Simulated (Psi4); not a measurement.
## SiH2Br2 (charge +1): single-point calculation

SiH2Br2, charge +1, multiplicity 2, set up with MN15/def2-TZVP, UKS (Psi4 1.11).

The geometry is that of the parent species in another charge or spin state. The geometry comes from this level: PBE0-D4/def2-TZVP.

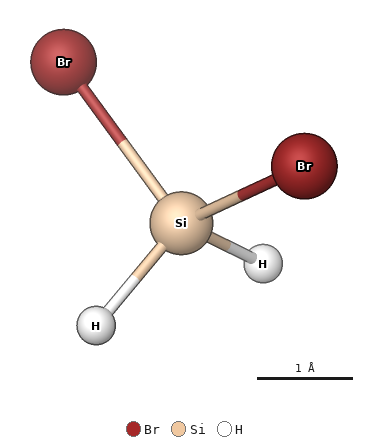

**Figure 1.** The structure as given in the input (ball-and-stick view, seen at a tilt).

**Input file (br2h2si.in)**
```
memory 1600 MB

molecule system {
  1 2
  Br    -1.672690    -1.239290     0.362310
  Si     0.158230    -0.046290     0.054680
  Br    -0.295570     1.814160    -1.042010
  H      1.103430    -0.843230    -0.751710
  H      0.706590     0.314640     1.376730
  symmetry c1
}

set reference uks
set puream true
set scf_type cd
set dft_radial_points 99
set dft_spherical_points 590
set cholesky_tolerance 0.001
set maxiter 100

e, wfn = energy("mn15/def2-TZVP", return_wfn=True)
print_variables()
```

Run on 1 thread of Intel Xeon @ 2.70GHz, 189 GiB of memory available, shared host.

Run as:
```bash
psi4 -i br2h2si.in -o br2h2si.out -n 1
```

**The program's output**
```
Psi4 1.11 release

   => Loading Basis Set <=

    Name: DEF2-TZVP
    Role: ORBITAL
    Keyword: BASIS

         ---------------------------------------------------------
                                   SCF
                              UKS Reference
                        1 Threads,   1525 MiB Core
         ---------------------------------------------------------

  ==> Geometry <==

    Molecular point group: c1
    Full point group: C1

    Geometry (in Angstrom), charge = 1, multiplicity = 2:

       Center              X                  Y                   Z               Mass
    ------------   -----------------  -----------------  -----------------  -----------------
         BR          -0.878985967288    -1.471096314277     0.636394597735    78.918337600000
         SI           0.951934032712    -0.278096314277     0.328764597735    27.976926534650
         BR           0.498134032712     1.582353685723    -0.767925402265    78.918337600000
         H            1.897134032712    -1.075036314277    -0.477625402265     1.007825032230
         H            1.500294032712     0.082833685723     1.650814597735     1.007825032230

  Running in c1 symmetry.

  Rotational constants: A =      0.35506  B =      0.03220  C =      0.02984 [cm^-1]
  Rotational constants: A =  10644.46415  B =    965.22209  C =    894.49061 [MHz]
  Nuclear repulsion =  448.279262821226382

  Charge       = 1
  Multiplicity = 2
  Electrons    = 85
  Nalpha       = 43
  Nbeta        = 42

  ==> Algorithm <==

  SCF Algorithm Type is CD.
  DIIS enabled.
  MOM disabled.
  Fractional occupation disabled.
  Guess Type is SAD.
  Energy threshold   = 1.00e-06
  Density threshold  = 1.00e-06
  Integral threshold = 1.00e-12

  ==> Primary Basis <==

  Basis Set: DEF2-TZVP
    Blend: DEF2-TZVP
    Number of shells: 53
    Number of basis functions: 145
    Number of Cartesian functions: 164
    Spherical Harmonics?: true
    Max angular momentum: 3

  ==> DFT Potential <==

   => LibXC <=

    Version 7.1.2

   => Composite Functional: MN15 <=

   MN15 Hybrid Meta-GGA Exchange-Correlation Functional

    Deriv               =              1
    GGA                 =           TRUE
    Meta                =           TRUE

    Exchange Hybrid     =           TRUE
    MP2 Hybrid          =          FALSE

   => Exchange Functionals <=

    1.0000   XC_HYB_MGGA_X_MN15

   => Exact (HF) Exchange <=

    0.4400               HF

   => Correlation Functionals <=

    1.0000   XC_MGGA_C_MN15

   => LibXC Density Thresholds  <==

    XC_MGGA_C_MN15:  1.00E-15
    XC_HYB_MGGA_X_MN15:  1.00E-15

   => Molecular Quadrature <=

    Radial Scheme          =       TREUTLER
    Pruning Scheme         =           NONE
    Nuclear Scheme         =       TREUTLER

    Blocking Scheme        =         OCTREE
    BS radius alpha        =              1
    Pruning alpha          =              1
    Radial Points          =             99
    Spherical Points       =            590
    Total Points           =         274633
    Total Blocks           =           2077
    Max Points             =            256
    Max Functions          =            133
    Weights Tolerance      =       1.00E-15

  ==> Integral Setup <==

RuntimeError:
Fatal Error: Disk algorithm for CD JK not implemented.

Printing out the relevant lines from the Psithon --> Python processed input file:
    core.set_global_option("SCF_TYPE", "cd")
    core.set_global_option("DFT_RADIAL_POINTS", 99)
    core.set_global_option("DFT_SPHERICAL_POINTS", 590)
    core.set_global_option("CHOLESKY_TOLERANCE", 0.001)
    core.set_global_option("MAXITER", 100)
--> e, wfn = energy("mn15/def2-TZVP", return_wfn=True)
    print_variables()

!----------------------------------------------------------------------------------!
!                                                                                  !
! Fatal Error: Disk algorithm for CD JK not implemented.                           !
!                                                                                  !
!----------------------------------------------------------------------------------!

    Psi4 run time: 0:00:01.32
```

**What the run reported**

```csv
quantity,value
outcome,refused by the program
```

The program refused the input: “Fatal Error: Disk algorithm for CD JK not implemented.”

The Psi4 run behind this (5 atoms in its input) lasted 2.6 s of wall time on one thread of Intel Xeon at 2.7 GHz. The machine was shared, so the time is rough.
